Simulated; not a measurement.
**Work function of Zn(0001): what the settings cost and change**

How thick a slab and how much vacuum does the work function of Zn(0001) need?

Main program and level: unnamed code; plane-wave DFT, PBE, built-in PAW.

## (1) Set-up

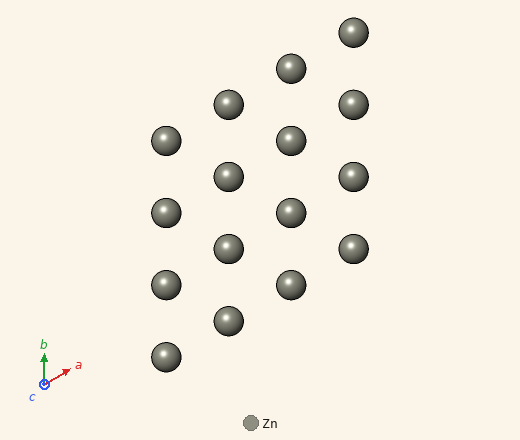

The starting structure, seen from above (zinc grey). 4×4×1 cells are drawn.

The cell holds 1 atom: 1 Zn. Cell: a = 2.660 Å, b = 2.660 Å, c = 18.000 Å, α = 90.0°, β = 90.0°, γ = 60.0°. Vacuum lies along c.

Coordinates:

```cif
data_structure
_symmetry_space_group_name_H-M 'P 1'
_symmetry_Int_Tables_number 1
_cell_length_a 2.6600
_cell_length_b 2.6600
_cell_length_c 18.0000
_cell_angle_alpha 90.000
_cell_angle_beta 90.000
_cell_angle_gamma 60.000
_cell_volume 110.30
loop_
_atom_site_label
_atom_site_type_symbol
_atom_site_fract_x
_atom_site_fract_y
_atom_site_fract_z
_atom_site_occupancy
Zn1 Zn 0.66667 0.66667 0.50000 1
```

## (2) Run, setting 1 layer

A work function rests on the faint tail of the density, so the SCF threshold is tight. The slab grows from one layer, at fixed mesh and 18 Å of vacuum; then the vacuum is varied on one slab.

input.yaml

```yaml
crystal:
  lattice:
    - [2.66, 0.0, 0.0]
    - [1.33, 2.3036275741, 0.0]
    - [0.0, 0.0, 18.0]
  atoms:
    - { symbol: Zn, position: [0.6666666667, 0.6666666667, 0.5] }
kpoints:
  mp_grid: { grid: [18, 18, 1] }
hamiltonian:
  xc: pbe
scf:
  occupations: { method: fermi_dirac, width: 0.1 }
  convergence: { dr2_threshold: 1.0e-09 }
efield:
  axis: 3
  dipole_correction: true
  ramp_position: 0.97
  ramp_width: 0.06
output:
  write_potential: true
  write_density: true
  volumetric_format: npy
  elf: true
```

On the command line:

```console
dft run input.yaml --threads 4 --pin off --max-ram 6144MiB --backend cpu --events-out ev --progress --plain --runs-dir out
```

Numbers of over 12 decimals in the logs are rounded to 6 here.

The log of the run:

```text
Engine: dft, aarch64-unknown-linux-gnu
Pseudopotentials: kind: paw
Pseudopotential: Zn, paw, valence charge 12, recommended cutoff 420 eV (normal), Zn.paw
Functional definition: PBE
  parameter kappa = 0.804
  parameter beta = 0.066725
  exchange = pbe_x(kappa = kappa, mu = beta*pi^2/3)
  correlation = pbe_c(beta = beta)
Crystal: 1 atoms, lattice volume = 110.298 Å³
Basis set: ecut = 420 eV, 2191 PW (Γ)
Bands: 10, of which v1, the nominal top of the filled ones, is band 6 counted from 1 (5 counted from 0)
Symmetry: 12 space group operations
k-points: 37 of 324
Non-local potential: Zn, projectors of the file, l = 0: 2, l = 1: 2, l = 2: 3, l = 3: 1
PAW form: soft (Blöchl's): semilocal exchange-correlation on the pseudo side does not see the compensation charge
PAW one-centre angular grid: Zn, 590 points (default); XC on 64 Gauss nodes
Initial density: superposition of atomic densities (neutral atoms: chi_scale 0, normalization atom), corrected by the library's trained network
Initial wavefunctions: pseudopotential atomic-orbital guess
Functional: x = pbe(κ = 0.804, μ = 0.219515), c = pbe(β = 0.066725)
SCF iter   1: F=—  HF=-3318.689863 eV  |F-HF|=—  |Δ(HF+E_count)|=         —  Δρ=1.16e-3  dr2=8.83e-3  ethr=1.77e-3  p=-0.000 e·Å  D=-5.12e-15 V/Å  ΔV_dip=0.00 eV  dr2_dipole=3.80e-11  V_vac-E_F(+/−)=3.49/3.49 eV  ⟨swp⟩=6.7  Hψ=2608  notcnv=0
efield: sawtooth ramp at fractional position 0.9700 (set: `efield.ramp_position`, or a place that a band, a saddle search or an elastic batch's reference lends), width 0.0600; the density the first Hamiltonian is built on has a dipole p = -0.000 e·Å; the dipole correction subtracts the counter field D = -5.12e-15 V/Å, which shifts the + side's vacuum level by +0.00 eV against the − side's; the planar-averaged density in the ramp window peaks in size at 2.9e-5 e/Å³
preconditioner: auto → LDOS  [metal: Δε(μ)=0.134 eV  Ē_g=11.689 eV  σ=0.100 eV  W_gap=0.31  n_scr=10 (ndim 8)  ℏωp=12.2 eV  f_vac=0.753  D(μ)=0.62/eV (n_scr^D=4)  β→1.0]
SCF iter   2: F=—  HF=-3318.688748 eV  |F-HF|=—  |Δ(HF+E_count)|=   1.11e-3  Δρ=4.38e-4  dr2=5.26e-4  ethr=7.36e-5  p=-0.000 e·Å  D=-1.72e-6 V/Å  ΔV_dip=0.00 eV  dr2_dipole=5.24e-11  V_vac-E_F(+/−)=3.90/3.90 eV  ⟨swp⟩=2.4  Hψ=918  notcnv=0
SCF iter   3: F=—  HF=-3318.689007 eV  |F-HF|=—  |Δ(HF+E_count)|=   2.58e-4  Δρ=7.50e-4  dr2=3.37e-4  ethr=4.39e-6  p=0.000 e·Å  D=2.03e-7 V/Å  ΔV_dip=-0.00 eV  dr2_dipole=2.13e-11  V_vac-E_F(+/−)=3.99/3.99 eV  ⟨swp⟩=2.0  Hψ=713  notcnv=0
SCF iter   4: F=—  HF=-3318.688915 eV  |F-HF|=—  |Δ(HF+E_count)|=   9.21e-5  Δρ=4.50e-4  dr2=1.44e-4  ethr=2.80e-6  p=-0.000 e·Å  D=-1.39e-7 V/Å  ΔV_dip=0.00 eV  dr2_dipole=1.54e-13  V_vac-E_F(+/−)=4.00/4.00 eV  ⟨swp⟩=2.0  Hψ=591  notcnv=0
SCF iter   5: F=—  HF=-3318.688854 eV  |F-HF|=—  |Δ(HF+E_count)|=   6.04e-5  Δρ=1.61e-4  dr2=1.93e-5  ethr=1.20e-6  p=-0.000 e·Å  D=-3.10e-7 V/Å  ΔV_dip=0.00 eV  dr2_dipole=3.93e-12  V_vac-E_F(+/−)=4.01/4.01 eV  ⟨swp⟩=2.1  Hψ=556  notcnv=0
SCF iter   6: F=—  HF=-3318.688846 eV  |F-HF|=—  |Δ(HF+E_count)|=   8.54e-6  Δρ=3.13e-5  dr2=7.83e-7  ethr=1.61e-7  p=0.000 e·Å  D=1.50e-7 V/Å  ΔV_dip=-0.00 eV  dr2_dipole=3.43e-12  V_vac-E_F(+/−)=4.02/4.02 eV  ⟨swp⟩=2.0  Hψ=569  notcnv=0
SCF iter   7: F=—  HF=-3318.688844 eV  |F-HF|=—  |Δ(HF+E_count)|=   1.65e-6  Δρ=3.48e-6  dr2=9.03e-9  ethr=6.53e-9  p=-0.000 e·Å  D=-2.03e-7 V/Å  ΔV_dip=0.00 eV  dr2_dipole=3.63e-12  V_vac-E_F(+/−)=4.02/4.02 eV  ⟨swp⟩=2.0  Hψ=594  notcnv=0
SCF iter   8: F=-3318.688844 eV  HF=-3318.688844 eV  |F-HF|=5.96e-11  |Δ(HF+E_count)|=   3.84e-9  Δρ=3.53e-7  dr2=1.19e-10  ethr=8.33e-12  p=0.000 e·Å  D=1.76e-7 V/Å  ΔV_dip=-0.00 eV  dr2_dipole=3.00e-12  V_vac-E_F(+/−)=4.02/4.02 eV  ⟨swp⟩=5.9  Hψ=1645  notcnv=0
SCF 1 converged in 8 iterations: F = -3318.688844 eV  dr2 = 1.19e-10
  greatest PAW one-centre occupation: 0.983 electrons in one spin orbital (limit 2), on the Zn atom at site 0 (counted from 0), in its partial waves of l = 2
WARN: The output density's exchange-correlation potential varies sharply where the density is thin. Do not read a vacuum level from v_tot or v_xc, or from such a field of the output density. On a cell that repeats whose density bears no net charge and no dipole along the vacuum's axis use v_es (v_loc + v_h of the components); under efield.dipole_correction with no amplitude use v_es + v_field, which holds any externa [...]
SCF converged after 8 iterations
Free energy (F): -3318.688844 eV
Harris-Foulkes:  -3318.688844 eV  (|F-HF|=5.96e-11)
Internal energy: -3318.670888 eV  (E = F + TS)
E sigma→0 (E₀):  -3318.679866 eV
Entropy (-TS):   -0.017956 eV (-17.956 meV/atom)
Fermi energy:    -1.931172 eV
Dipole field:    D = -0.000003 V/Å  (p = -0.000002 e·Å, saw-weighted, corrected)
Work function:   Φ+ = 4.0168 eV   Φ− = 4.0167 eV
Levels:          The Fermi level and band energies are counted from a zero that moves with the ramp; work functions are not
--- Per-component energies (eV) ---
  E_band       = -100.540764
  E_kinetic    = 129.770632
  E_local      = -6891.319056  (includes V_loc(G=0)·N_el)
  E_nonlocal   = 610.671845
  E_hartree    = 3246.734734
  E_xc         = -136.529769
  E_vxc        = -50.920106  (∫ρ·V_xc dr)
  E_paw        = -1825.026566  (= ΣΔE_a)
  E_vpaw       = -392.213884  (= ΣTr[D̂ρ^β])
  E_aug_tail   = -0.000372  (compensation charges beyond the density's cutoff)
  E_efield     = 0.000000  (sawtooth field / dipole correction)
  E_vefield    = 0.000000  (∫n·V_field dr)
  E_ewald      = 1547.027665
  E_smearing   = -0.017956  (= −TS)
  E_closure    = -0.000000  (closes the sum)
  Σ components = -3318.688844   (vs F -3318.688844, Δ=0.00e0)
--- Band table (eV; the first three rows and the last of 37) ---
  k-point 0: bands = ["-10.2417", "-9.0973", "-9.0973", "-8.6779", "-8.6779", "-8.4372", "-2.6964", "1.3142", "2.0651", "2.3626"]
  k-point 1: bands = ["-10.1747", "-9.1087", "-9.0762", "-8.7033", "-8.6815", "-8.4021", "-2.5903", "1.3996", "2.1538", "2.4492"]
  k-point 2: bands = ["-9.9916", "-9.1376", "-9.0151", "-8.7735", "-8.6918", "-8.2836", "-2.2775", "1.6559", "2.4197", "2.7088"]
  k-point 36: bands = ["-9.1079", "-9.1079", "-9.0575", "-9.0575", "-8.8121", "0.7138", "0.7138", "1.1508", "5.7315", "8.1166"]
```

Elapsed: 5.1 s, on 4 threads of Arm Neoverse N1, shared host; peak memory 0.39 GiB.

This step gave:

```
energy at zero smearing   : -3318.6799 eV
work function, upper face : 4.017 eV
```

Running mean over 2.468 Å of the planar mean; the ramp of the sawtooth is left out. Table of electron's electrostatic potential energy less the Fermi level by z:

```
z (Å)  electron's electrostatic potential energy less the Fermi level (eV)
  3.0                                                                 4.02
  3.5                                                                 4.02
  4.0                                                                 4.02
  4.5                                                                 4.01
  5.0                                                                 4.01
  5.5                                                                 3.98
  6.0                                                                 3.92
  6.5                                                                 3.71
  7.0                                                                 2.96
  7.5                                                                0.572
  8.0                                                                -2.97
  8.5                                                                -5.44
  9.0                                                                -6.00
  9.5                                                                -5.44
 10.0                                                                -2.97
 10.5                                                                0.572
 11.0                                                                 2.96
 11.5                                                                 3.71
 12.0                                                                 3.92
 12.5                                                                 3.98
 13.0                                                                 4.01
 13.5                                                                 4.01
 14.0                                                                 4.02
 14.5                                                                 4.02
 15.0                                                                 4.02
```

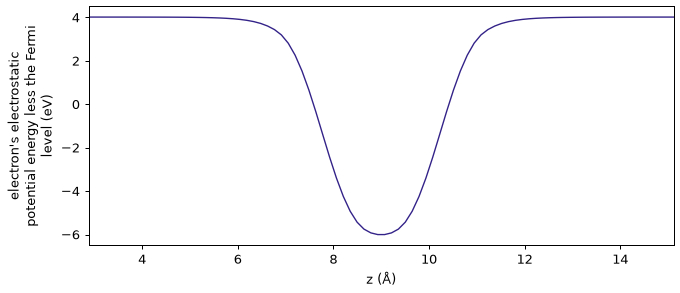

Electron's electrostatic potential energy less the Fermi level, plotted against z.

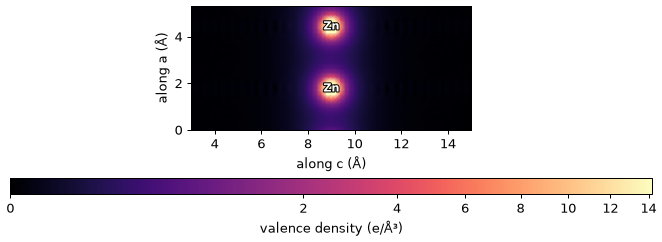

Valence density in the ca plane at fractional y = 0.667, with atoms of Zn within 0.2 Å of it. It is the smooth field of the valence electrons, not physical close to the nuclei. The colour scale is stretched toward low values. The far vacuum is left out of the map.

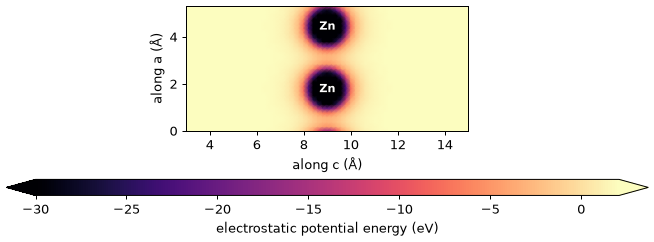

Electrostatic potential energy in the ca plane at fractional y = 0.667, with atoms of Zn within 0.2 Å of it. With pseudopotentials it is smooth inside the atoms' cores, unlike the true potential. The far vacuum is left out of the map.

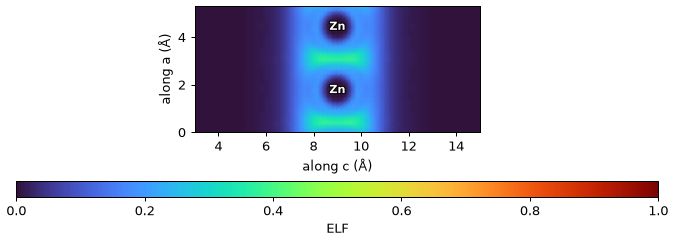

ELF in the ca plane at fractional y = 0.667, with atoms of Zn within 0.2 Å of it. It is the smooth field of the valence electrons, not physical close to the nuclei. The far vacuum is left out of the map.

The work function is 4.017 eV.

## (3) Run, 2 atoms

System of this step: Zn(0001). The cell holds 2 atoms: 2 Zn. Cell: a = 2.660 Å, b = 2.660 Å, c = 20.468 Å, α = 90.0°, β = 90.0°, γ = 60.0°. Vacuum lies along c.

input.yaml, the sections that differ from step 2:

```yaml
crystal:
  lattice:
    - [2.66, 0.0, 0.0]
    - [1.33, 2.3036275741, 0.0]
    - [0.0, 0.0, 20.46848]
  atoms:
    - { symbol: Zn, position: [0.6666666667, 0.6666666667, 0.4397004565] }
    - { symbol: Zn, position: [0.0, 0.0, 0.5602995435] }
output:
  write_potential: true
  write_density: true
  volumetric_format: npy
# kpoints, hamiltonian, scf, efield: as in step 2
```

The log of the run:

```text
[...]
Crystal: 2 atoms, lattice volume = 125.424 Å³
Basis set: ecut = 420 eV, 2487 PW (Γ)
Bands: 16, of which v1, the nominal top of the filled ones, is band 12 counted from 1 (11 counted from 0)
Symmetry: 6 space group operations
k-points: 37 of 324 (time reversal used)
[...]
k-point 0: bands = [... 8 lower, -7.4726, -7.3683, -7.3683, -5.9786, -2.1214, 2.1672, 3.3283, 4.2057]
  k-point 1: bands = [... 8 lower, -7.4783, -7.3857, -7.3694, -5.9192, -2.0062, 2.2504, 3.4161, 4.2928]
  k-point 2: bands = [... 8 lower, -7.4941, -7.4267, -7.3732, -5.7376, -1.6689, 2.5000, 3.6792, 4.5540]
  k-point 36: bands = [... 8 lower, -7.4419, -7.4419, 0.6280, 0.6280, 0.7922, 3.0958, 3.4544, 3.4544]
[key lines of the parts left out:]
SCF converged after 8 iterations
Free energy (F): -6637.771019 eV
Fermi energy:    -0.659887 eV
Dipole field:    D = 0.000002 V/Å  (p = 0.000001 e·Å, saw-weighted, corrected)
Work function:   Φ+ = 4.3447 eV   Φ− = 4.3448 eV
```

Run time: 8.3 s. Hardware: 4 threads; peak memory 0.38 GiB; 19 s of CPU time.

The work function is 4.345 eV, +0.328 eV from the run “1 layer”, at 1.6 times its CPU time.

## (4) Run, 3 atoms

System of this step: Zn(0001). The cell holds 3 atoms: 3 Zn. Its edges and angles: a = 2.660 Å, b = 2.660 Å, c = 22.937 Å, α = 90.0°, β = 90.0°, γ = 60.0°. Vacuum lies along c.

input.yaml, the sections that differ from step 3:

```yaml
crystal:
  lattice:
    - [2.66, 0.0, 0.0]
    - [1.33, 2.3036275741, 0.0]
    - [0.0, 0.0, 22.93696]
  atoms:
    - { symbol: Zn, position: [0.0, 0.0, 0.3923798097] }
    - { symbol: Zn, position: [0.6666666667, 0.6666666667, 0.5] }
    - { symbol: Zn, position: [0.0, 0.0, 0.6076201903] }
# kpoints, hamiltonian, scf, efield, output: as in step 3
```

The log of the run:

```text
[...]
Crystal: 3 atoms, lattice volume = 140.550 Å³
Basis set: ecut = 420 eV, 2807 PW (Γ)
Bands: 22, of which v1, the nominal top of the filled ones, is band 18 counted from 1 (17 counted from 0)
Symmetry: 6 space group operations
k-points: 37 of 324 (time reversal used)
[...]
k-point 0: bands = [... 14 lower, -6.1693, -6.1412, -6.1412, -4.1518, -1.3380, 2.3303, 4.3667, 4.7830]
  k-point 1: bands = [... 14 lower, -6.1728, -6.1422, -6.1185, -4.0867, -1.2185, 2.4164, 4.4527, 4.8711]
  k-point 2: bands = [... 14 lower, -6.1829, -6.1453, -5.9945, -3.8904, -0.8699, 2.6739, 4.7105, 5.1349]
  k-point 36: bands = [... 14 lower, -6.1910, 1.2505, 1.5183, 1.5661, 2.4533, 3.0073, 3.3798, 4.8254]
[key lines of the parts left out:]
SCF converged after 9 iterations
Free energy (F): -9956.868960 eV
Fermi energy:    0.724044 eV
Dipole field:    D = 0.000001 V/Å  (p = 0.000001 e·Å, saw-weighted, corrected)
Work function:   Φ+ = 4.1872 eV   Φ− = 4.1873 eV
```

Wall time 12 s (4 threads); peak memory 0.43 GiB.

The work function is 4.187 eV, -0.158 eV from the run “2 layers”, at 1.7 times its CPU time.

## (5) Slab, 4 atoms

System of this step: Zn(0001). The cell holds 4 atoms: 4 Zn. Cell: a = 2.660 Å, b = 2.660 Å, c = 25.405 Å, α = 90.0°, β = 90.0°, γ = 60.0°. Vacuum lies along c.

input.yaml, the sections that differ from step 4:

```yaml
crystal:
  lattice:
    - [2.66, 0.0, 0.0]
    - [1.33, 2.3036275741, 0.0]
    - [0.0, 0.0, 25.40544]
  atoms:
    - { symbol: Zn, position: [0.6666666667, 0.6666666667, 0.3542548368] }
    - { symbol: Zn, position: [0.0, 0.0, 0.4514182789] }
    - { symbol: Zn, position: [0.6666666667, 0.6666666667, 0.5485817211] }
    - { symbol: Zn, position: [0.0, 0.0, 0.6457451632] }
# kpoints, hamiltonian, scf, efield, output: as in step 4
```

The log of the run:

```text
[...]
Crystal: 4 atoms, lattice volume = 155.676 Å³
Basis set: ecut = 420 eV, 3079 PW (Γ)
Bands: 29, of which v1, the nominal top of the filled ones, is band 24 counted from 1 (23 counted from 0)
Symmetry: 6 space group operations
k-points: 37 of 324 (time reversal used)
[...]
k-point 1: bands = [... 20 lower, -5.0976, -5.0942, -4.7240, -2.7043, -0.4711, 2.5364, 4.9347, 5.8299, ... 1 higher]
  k-point 2: bands = [... 20 lower, -5.1056, -5.1002, -4.4816, -2.5015, -0.1166, 2.8032, 5.1873, 6.0934, ... 1 higher]
  k-point 36: bands = [... 20 lower, 2.1616, 2.1616, 2.3611, 3.0591, 3.0591, 3.3375, 4.6944, 4.7824, ... 1 higher]
[key lines of the parts left out:]
SCF converged after 9 iterations
Free energy (F): -13275.906193 eV
Fermi energy:    1.782962 eV
Dipole field:    D = 0.000000 V/Å  (p = 0.000000 e·Å, saw-weighted, corrected)
Work function:   Φ+ = 4.1010 eV   Φ− = 4.1010 eV
```

Elapsed: 18 s, on 4 threads; peak memory 0.49 GiB.

The work function is 4.101 eV, -0.086 eV from the run “3 layers”, at 1.5 times its CPU time.

## (6) Slab, 5 atoms

System of this step: Zn(0001). The cell holds 5 atoms: 5 Zn. Its edges and angles: a = 2.660 Å, b = 2.660 Å, c = 27.874 Å, α = 90.0°, β = 90.0°, γ = 60.0°. Vacuum lies along c.

input.yaml, the sections that differ from step 5:

```yaml
crystal:
  lattice:
    - [2.66, 0.0, 0.0]
    - [1.33, 2.3036275741, 0.0]
    - [0.0, 0.0, 27.87392]
  atoms:
    - { symbol: Zn, position: [0.0, 0.0, 0.322882465] }
    - { symbol: Zn, position: [0.6666666667, 0.6666666667, 0.4114412325] }
    - { symbol: Zn, position: [0.0, 0.0, 0.5] }
    - { symbol: Zn, position: [0.6666666667, 0.6666666667, 0.5885587675] }
    - { symbol: Zn, position: [0.0, 0.0, 0.677117535] }
# kpoints, hamiltonian, scf, efield, output: as in step 5
```

The log of the run:

```text
[...]
Crystal: 5 atoms, lattice volume = 170.802 Å³
Basis set: ecut = 420 eV, 3399 PW (Γ)
Bands: 36, of which v1, the nominal top of the filled ones, is band 30 counted from 1 (29 counted from 0)
Symmetry: 6 space group operations
k-points: 37 of 324 (time reversal used)
[...]
k-point 1: bands = [... 26 lower, -4.2927, -4.2920, -3.4833, -1.6601, 0.1494, 2.6828, 5.0259, 6.3062, ... 2 higher]
  k-point 2: bands = [... 26 lower, -4.2982, -4.2218, -3.2271, -1.4531, 0.5075, 2.9556, 5.2797, 6.5662, ... 2 higher]
  k-point 36: bands = [... 26 lower, 2.8891, 3.0504, 3.3006, 3.6563, 3.7404, 4.0910, 4.7276, 5.0726, ... 2 higher]
[key lines of the parts left out:]
SCF converged after 10 iterations
Free energy (F): -16594.927874 eV
Fermi energy:    2.746140 eV
Dipole field:    D = -0.000000 V/Å  (p = -0.000000 e·Å, saw-weighted, corrected)
Work function:   Φ+ = 3.9706 eV   Φ− = 3.9706 eV
```

The job ended after 26 s (4 threads; peak memory 0.56 GiB).

The work function is 3.971 eV, -0.130 eV from the run “4 layers”, at 1.4 times its CPU time.

## (7) Slab, 6 atoms

System of this step: Zn(0001). The cell holds 6 atoms: 6 Zn. Its edges and angles: a = 2.660 Å, b = 2.660 Å, c = 30.342 Å, α = 90.0°, β = 90.0°, γ = 60.0°. Vacuum lies along c.

input.yaml, the sections that differ from step 6:

```yaml
crystal:
  lattice:
    - [2.66, 0.0, 0.0]
    - [1.33, 2.3036275741, 0.0]
    - [0.0, 0.0, 30.3424]
  atoms:
    - { symbol: Zn, position: [0.6666666667, 0.6666666667, 0.2966146383] }
    - { symbol: Zn, position: [0.0, 0.0, 0.377968783] }
    - { symbol: Zn, position: [0.6666666667, 0.6666666667, 0.4593229277] }
    - { symbol: Zn, position: [0.0, 0.0, 0.5406770723] }
    - { symbol: Zn, position: [0.6666666667, 0.6666666667, 0.622031217] }
    - { symbol: Zn, position: [0.0, 0.0, 0.7033853617] }
# kpoints, hamiltonian, scf, efield, output: as in step 6
```

The log of the run:

```text
[...]
Crystal: 6 atoms, lattice volume = 185.928 Å³
Basis set: ecut = 420 eV, 3695 PW (Γ)
Bands: 44, of which v1, the nominal top of the filled ones, is band 36 counted from 1 (35 counted from 0)
Symmetry: 6 space group operations
k-points: 37 of 324 (time reversal used)
[...]
k-point 1: bands = [... 32 lower, -3.6066, -3.5270, -2.4588, -0.8196, 0.6877, 2.8693, 4.9859, 6.6581, ... 4 higher]
  k-point 2: bands = [... 32 lower, -3.6135, -3.2969, -2.1973, -0.6104, 1.0476, 3.1461, 5.2445, 6.9126, ... 4 higher]
  k-point 36: bands = [... 32 lower, 3.6408, 3.8707, 3.8707, 4.1570, 4.5690, 4.5690, 4.9118, 5.8633, ... 4 higher]
[key lines of the parts left out:]
SCF converged after 10 iterations
Free energy (F): -19913.964232 eV
Fermi energy:    3.322062 eV
Dipole field:    D = -0.000000 V/Å  (p = -0.000000 e·Å, saw-weighted, corrected)
Work function:   Φ+ = 4.1039 eV   Φ− = 4.1039 eV
```

It took 29 s on 4 threads; peak memory 0.65 GiB.

The work function is 4.104 eV, +0.133 eV from the run “5 layers”, at 1.2 times its CPU time.

[end of part 1 of 2]

[Logs are printed without paths, hosts, clocks, repeated set-up lines and the standing remarks that a program may print on its own settings, such as how far it seeks lower states.]

[Hosts, paths, dates, database ids (printed as entryN), source tags and the programs' standing remarks are cut or masked in the printed files.]

[Maps of the electrostatic potential energy from the program leave out the sawtooth potential of an applied field or a dipole correction, so their vacuum need not be flat; planar profiles and work functions include it.]
